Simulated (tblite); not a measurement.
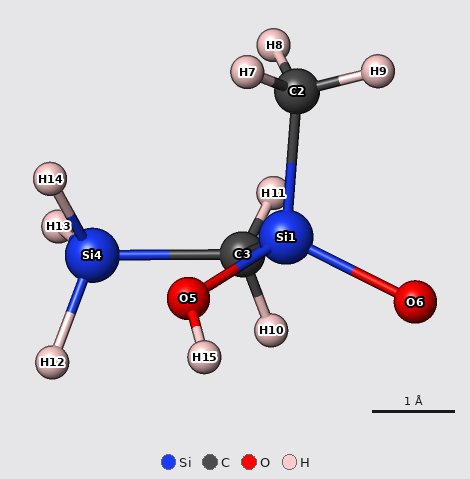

Figure 1. The structure as given in the input (ball-and-stick view, seen at a tilt; atoms are numbered from 1 in the order of the input).

**C2H9O2Si2: geometry relaxation**

- system: C2H9O2Si2, multiplicity 2, SMILES C[Si]([O])(O)C[SiH3]
- method: GFN2-xTB geometry optimisation, gas phase (tblite 0.8.0)

What the program printed:
```
step      E/eV     max force
  0    -555.40340    7.543
  1    -556.72652    4.335
  2    -556.03077   17.385
  3    -557.04815    2.242
  4    -557.10202    1.311
  5    -557.13811    0.857
  6    -557.14900    0.779
  7    -557.18319    0.243
  8    -557.18736    0.223
  9    -557.20217    0.220
 10    -557.20625    0.161
 11    -557.20961    0.115
 12    -557.21171    0.139
 13    -557.21414    0.121
 14    -557.21570    0.096
 15    -557.21710    0.088
 16    -557.21864    0.136
 17    -557.22042    0.171
 18    -557.22181    0.132
 19    -557.22259    0.069
 20    -557.22305    0.048
 21    -557.22347    0.058
 22    -557.22395    0.074
 23    -557.22450    0.081
 24    -557.22516    0.082
 25    -557.22595    0.078
 26    -557.22672    0.076
 27    -557.22724    0.062
 28    -557.22756    0.041
 29    -557.22789    0.059
 30    -557.22836    0.071
 31    -557.22895    0.082
 32    -557.22948    0.070
 33    -557.22987    0.054
 34    -557.23021    0.046
 35    -557.23056    0.052
 36    -557.23091    0.056
 37    -557.23115    0.042
 38    -557.23131    0.029
 39    -557.23146    0.041
 40    -557.23163    0.051
 41    -557.23178    0.036
 42    -557.23186    0.025
 43    -557.23192    0.021
 44    -557.23197    0.026
 45    -557.23204    0.028
 46    -557.23211    0.021
 47    -557.23219    0.027
 48    -557.23229    0.024
 49    -557.23239    0.027
 50    -557.23248    0.023
 51    -557.23255    0.020
 52    -557.23262    0.018
 53    -557.23269    0.026
 54    -557.23276    0.022
 55    -557.23282    0.024
 56    -557.23289    0.024
 57    -557.23297    0.028
 58    -557.23302    0.025
 59    -557.23306    0.015
 60    -557.23308    0.016
 61    -557.23311    0.019
 62    -557.23318    0.033
 63    -557.23327    0.040
 64    -557.23336    0.029
 65    -557.23341    0.018
 66    -557.23345    0.018
 67    -557.23351    0.032
 68    -557.23362    0.050
 69    -557.23381    0.058
 70    -557.23405    0.052
 71    -557.23429    0.034
 72    -557.23453    0.036
 73    -557.23480    0.051
 74    -557.23513    0.052
 75    -557.23540    0.070
 76    -557.23551    0.086
 77    -557.23610    0.047
 78    -557.23654    0.048
 79    -557.23805    0.093
 80    -557.23854    0.084
 81    -557.23885    0.052
 82    -557.23913    0.053
 83    -557.23968    0.092
 84    -557.24022    0.075
 85    -557.24107    0.095
 86    -557.24186    0.041
 87    -557.24208    0.139
 88    -557.24275    0.036
 89    -557.24303    0.033
 90    -557.24353    0.071
 91    -557.24394    0.044
 92    -557.24498    0.052
 93    -557.24602    0.145
 94    -557.24721    0.101
 95    -557.24802    0.076
 96    -557.24885    0.121
 97    -557.24964    0.091
 98    -557.25044    0.080
 99    -557.25116    0.066
100    -557.25174    0.060
101    -557.25224    0.050
102    -557.25286    0.052
103    -557.25366    0.062
104    -557.25395    0.129
105    -557.25490    0.059
106    -557.25536    0.041
107    -557.25575    0.036
108    -557.25626    0.045
109    -557.25664    0.043
110    -557.25703    0.045
111    -557.25744    0.064
112    -557.25784    0.061
113    -557.25841    0.042
114    -557.25886    0.041
115    -557.25907    0.045
116    -557.25955    0.043
117    -557.25990    0.041
118    -557.26024    0.032
119    -557.26050    0.036
120    -557.26075    0.035
121    -557.26102    0.044
122    -557.26134    0.055
123    -557.26170    0.055
124    -557.26211    0.046
125    -557.26258    0.056
126    -557.26288    0.045
127    -557.26308    0.037
128    -557.26332    0.039
129    -557.26356    0.033
130    -557.26379    0.031
131    -557.26395    0.032
132    -557.26407    0.028
133    -557.26418    0.029
134    -557.26429    0.030
135    -557.26438    0.022
136    -557.26445    0.024
137    -557.26452    0.024
138    -557.26461    0.027
139    -557.26471    0.036
140    -557.26479    0.035
141    -557.26485    0.023
142    -557.26490    0.019
143    -557.26495    0.019
144    -557.26503    0.026
145    -557.26513    0.033
146    -557.26525    0.028
147    -557.26536    0.025
148    -557.26544    0.019
149    -557.26550    0.025
150    -557.26558    0.029
151    -557.26569    0.039
152    -557.26582    0.035
153    -557.26594    0.028
154    -557.26605    0.031
155    -557.26615    0.041
156    -557.26626    0.045
157    -557.26634    0.031
158    -557.26642    0.024
159    -557.26650    0.023
160    -557.26657    0.030
161    -557.26664    0.023
162    -557.26669    0.019
163    -557.26672    0.016
164    -557.26675    0.013
165    -557.26679    0.012
166    -557.26682    0.019
167    -557.26685    0.022
168    -557.26689    0.020
169    -557.26694    0.025
170    -557.26699    0.022
171    -557.26704    0.019
172    -557.26707    0.019
173    -557.26710    0.014
174    -557.26712    0.012
175    -557.26714    0.009
176    -557.26716    0.010
177    -557.26718    0.012
178    -557.26721    0.017
179    -557.26725    0.022
180    -557.26730    0.020
181    -557.26734    0.016
182    -557.26737    0.016
183    -557.26740    0.017
184    -557.26743    0.015
185    -557.26746    0.014
186    -557.26749    0.013
187    -557.26753    0.022
188    -557.26757    0.023
189    -557.26761    0.014
190    -557.26763    0.016
191    -557.26765    0.014
192    -557.26768    0.017
193    -557.26770    0.018
194    -557.26773    0.015
195    -557.26776    0.010
196    -557.26778    0.013
197    -557.26781    0.013
198    -557.26783    0.011
199    -557.26784    0.009
200    -557.26785    0.008
```

Trajectory as extended XYZ (Å, eV, eV/Å), 7 of the 26 frames kept, from step=0 to step=200:
```
15
Properties=species:S:1:pos:R:3:forces:R:3 step=0 energy=-555.40340
Si   -0.0415   -1.3675    0.4876    4.2860  -4.4770  -4.2990
C    -1.7778   -1.5841    0.9976   -0.3950  -0.0890   1.0790
C     0.8665   -0.4509    1.8601    0.5510   0.5160  -2.2210
Si    0.7077    1.3471    1.5260    0.7340   1.1660   0.0770
O     0.0590   -0.4347   -0.9975    0.0730  -1.0340   1.2730
O     0.7369   -2.9555    0.2618   -2.2350   4.8160   0.7930
H    -2.3934   -1.1667    0.2852   -1.2990   0.9290  -1.4350
H    -1.9471   -1.1168    1.9346   -0.2610   0.3600   0.7840
H    -2.0093   -2.6059    1.0741   -0.1590  -1.1870   0.1400
H     1.8774   -0.7177    1.8059    1.2890  -0.6180   0.0830
H     0.4669   -0.7007    2.7459   -1.2180  -1.0900   2.9840
H     1.6923    1.7587    0.5650    0.3920   0.1480  -0.3380
H     0.9307    2.0510    2.7809    0.0540   0.0820   0.2980
H    -0.5721    1.6486    1.0468   -1.4200   0.4430  -0.4310
H     0.4486   -0.7617   -1.8323   -0.3910   0.0370   1.2120
15
Properties=species:S:1:pos:R:3:forces:R:3 step=32 energy=-557.22948
Si    0.0909   -1.5763    0.3688    0.0040   0.0110  -0.0340
C    -1.7412   -1.5447    1.0079    0.0100   0.0010   0.0260
C     0.8402   -0.4789    1.8387    0.0130   0.0000  -0.0020
Si    0.6506    1.3610    1.4437    0.0120   0.0590   0.0360
O     0.0852   -0.4466   -0.8229    0.0220   0.0150  -0.0090
O     0.7829   -2.9231    0.1900    0.0230  -0.0290  -0.0130
H    -2.3484   -1.0720    0.2477   -0.0060  -0.0410   0.0080
H    -1.8524   -1.0198    1.9454   -0.0190   0.0230   0.0110
H    -2.0241   -2.5802    1.1347   -0.0410   0.0130  -0.0250
H     1.8754   -0.7990    1.8643    0.0060  -0.0290  -0.0010
H     0.3689   -0.7939    2.7611   -0.0030  -0.0140   0.0260
H     1.6357    1.7642    0.4444   -0.0120  -0.0040  -0.0040
H     0.9443    1.9961    2.7439    0.0060   0.0130  -0.0340
H    -0.7047    1.7356    1.0495   -0.0170  -0.0170   0.0000
H     0.4415   -0.6790   -1.6756    0.0010   0.0000   0.0150
15
Properties=species:S:1:pos:R:3:forces:R:3 step=64 energy=-557.23336
Si    0.0908   -1.5772    0.3741    0.0060   0.0080  -0.0060
C    -1.7471   -1.5364    0.9978    0.0030  -0.0020  -0.0050
C     0.8489   -0.4905    1.8532    0.0070   0.0130   0.0130
Si    0.6446    1.3491    1.4450   -0.0100  -0.0250  -0.0110
O     0.1160   -0.4220   -0.7937   -0.0050  -0.0040  -0.0070
O     0.7785   -2.9243    0.1792   -0.0010  -0.0010  -0.0060
H    -2.3506   -1.1149    0.2053   -0.0010  -0.0040  -0.0050
H    -1.8813   -0.9620    1.9035    0.0070   0.0030  -0.0030
H    -2.0298   -2.5656    1.1688   -0.0020   0.0000   0.0140
H     1.8835   -0.8147    1.8679   -0.0080  -0.0010  -0.0020
H     0.3844   -0.8113    2.7783   -0.0040   0.0100  -0.0110
H     1.5698    1.7461    0.3888    0.0100   0.0010   0.0120
H     0.9965    2.0162    2.7110    0.0100   0.0050   0.0100
H    -0.7358    1.6911    1.1108   -0.0120   0.0030   0.0070
H     0.4764   -0.6403   -1.6481    0.0000  -0.0070  -0.0010
15
Properties=species:S:1:pos:R:3:forces:R:3 step=96 energy=-557.24885
Si    0.0947   -1.5733    0.3140   -0.0090   0.0270   0.0030
C    -1.7413   -1.5208    0.9354   -0.0630  -0.0140   0.0040
C     0.8154   -0.5110    1.8376   -0.0030   0.0060  -0.0110
Si    0.6584    1.3560    1.5569   -0.0030  -0.0240  -0.0060
O     0.1035   -0.4429   -0.8743    0.0040   0.0150   0.0420
O     0.7784   -2.9263    0.1453    0.0050   0.0240  -0.0100
H    -2.3592   -1.7089    0.0654    0.0410  -0.0040   0.0280
H    -1.9997   -0.5618    1.3668    0.0050  -0.0880   0.0060
H    -1.8751   -2.3232    1.6513    0.0200   0.1180  -0.0220
H     1.8415   -0.8612    1.8720   -0.0010   0.0380   0.0000
H     0.3176   -0.8504    2.7400   -0.0040  -0.0220  -0.0390
H     1.3897    1.8225    0.3852    0.0300  -0.0330  -0.0110
H     1.2564    1.9381    2.7712   -0.0140  -0.0130   0.0060
H    -0.7474    1.7587    1.4838   -0.0040  -0.0110  -0.0010
H     0.5120   -0.6523   -1.7089   -0.0030  -0.0180   0.0120
15
Properties=species:S:1:pos:R:3:forces:R:3 step=136 energy=-557.26445
Si    0.0813   -1.5500    0.2957    0.0030   0.0020   0.0030
C    -1.7373   -1.5338    0.9630   -0.0040   0.0030  -0.0050
C     0.8191   -0.5412    1.8408    0.0090   0.0130   0.0050
Si    0.6821    1.3219    1.5364   -0.0050   0.0060   0.0010
O     0.0587   -0.3416   -0.8147   -0.0010   0.0110   0.0090
O     0.7833   -2.8766    0.0288   -0.0030  -0.0040  -0.0070
H    -2.3338   -2.0210    0.2034   -0.0010  -0.0190  -0.0050
H    -2.0840   -0.5212    1.1116   -0.0070   0.0160   0.0170
H    -1.7958   -2.0958    1.8841    0.0040  -0.0120  -0.0050
H     1.8436   -0.8941    1.8698    0.0000  -0.0090   0.0100
H     0.3167   -0.8873    2.7363   -0.0010   0.0080  -0.0040
H     1.5895    1.7458    0.4751   -0.0010  -0.0040   0.0050
H     1.0989    1.9103    2.8223    0.0020  -0.0070  -0.0050
H    -0.6953    1.7350    1.2703    0.0040   0.0040  -0.0070
H     0.4178   -0.5071   -1.6811    0.0010  -0.0080  -0.0110
15
Properties=species:S:1:pos:R:3:forces:R:3 step=168 energy=-557.26689
Si    0.0837   -1.5417    0.3029    0.0010   0.0060  -0.0020
C    -1.7322   -1.5636    0.9844    0.0150  -0.0030  -0.0110
C     0.8013   -0.5284    1.8523    0.0020   0.0020   0.0040
Si    0.7000    1.3303    1.4992    0.0060  -0.0120  -0.0140
O     0.0619   -0.3158   -0.7897   -0.0070   0.0010   0.0000
O     0.7801   -2.8651    0.0077    0.0040   0.0050   0.0020
H    -2.3429   -1.9618    0.1853   -0.0030  -0.0050  -0.0100
H    -2.0666   -0.5706    1.2498   -0.0060   0.0000   0.0090
H    -1.7790   -2.2259    1.8371   -0.0050   0.0070   0.0060
H     1.8178   -0.8997    1.9185    0.0010   0.0020  -0.0040
H     0.2703   -0.8444    2.7425   -0.0090   0.0070  -0.0020
H     1.6685    1.7144    0.4776   -0.0010  -0.0030   0.0040
H     1.0610    1.9367    2.7935    0.0050   0.0000   0.0050
H    -0.6531    1.7629    1.1548   -0.0010  -0.0030   0.0040
H     0.3742   -0.4840   -1.6740   -0.0030  -0.0030   0.0080
15
Properties=species:S:1:pos:R:3:forces:R:3 step=200 energy=-557.26785
Si    0.0817   -1.5266    0.3068   -0.0030  -0.0010  -0.0050
C    -1.7352   -1.5999    0.9799   -0.0010  -0.0020   0.0020
C     0.7761   -0.5174    1.8684    0.0020  -0.0030  -0.0010
Si    0.7314    1.3361    1.4835    0.0040   0.0040  -0.0060
O     0.0239   -0.2917   -0.7749    0.0010   0.0010  -0.0010
O     0.8211   -2.8235   -0.0012   -0.0020  -0.0020   0.0020
H    -2.3302   -2.0181    0.1786    0.0040   0.0040   0.0000
H    -2.1003   -0.6161    1.2411    0.0000  -0.0030  -0.0020
H    -1.7705   -2.2595    1.8355    0.0010   0.0010   0.0010
H     1.7805   -0.9113    1.9718    0.0030  -0.0070   0.0020
H     0.2093   -0.8035    2.7463   -0.0020   0.0020   0.0020
H     1.7056    1.6768    0.4523   -0.0040  -0.0010   0.0000
H     1.1271    1.9457    2.7669   -0.0030   0.0020   0.0020
H    -0.6131    1.7990    1.1478   -0.0020   0.0040   0.0010
H     0.3375   -0.4468   -1.6611    0.0000   0.0020   0.0020
```

This output came from the following input.

Input:
```
{"job": {"kind": "relax", "xc": "GFN2-xTB", "basis": "xTB"}, "charge": 0, "multiplicity": 2}
Si    -0.041493    -1.367476     0.487609
C     -1.777808    -1.584116     0.997575
C      0.866518    -0.450852     1.860149
Si     0.707750     1.347076     1.525956
O      0.058992    -0.434738    -0.997463
O      0.736925    -2.955502     0.261823
H     -2.393438    -1.166676     0.285198
H     -1.947141    -1.116843     1.934647
H     -2.009308    -2.605910     1.074077
H      1.877392    -0.717673     1.805948
H      0.466862    -0.700655     2.745912
H      1.692320     1.758673     0.565014
H      0.930676     2.051047     2.780918
H     -0.572077     1.648609     1.046751
H      0.448649    -0.761736    -1.832339
```

The first line tells a small driver script what to run in tblite; the rest is the geometry in Å.

Run as:
```bash
OMP_NUM_THREADS=1 python <driver script> task.json out
```

Summary:

| quantity | value |
| --- | --- |
| outcome | converged |
| total energy | −557.2679 eV |
| hardware | 1 CPU thread, shared host |
| wall time | 5.5 s |
| peak memory | 0.18 GiB |

Hardware used: one thread of Arm Neoverse V1. The machine was shared with other jobs.
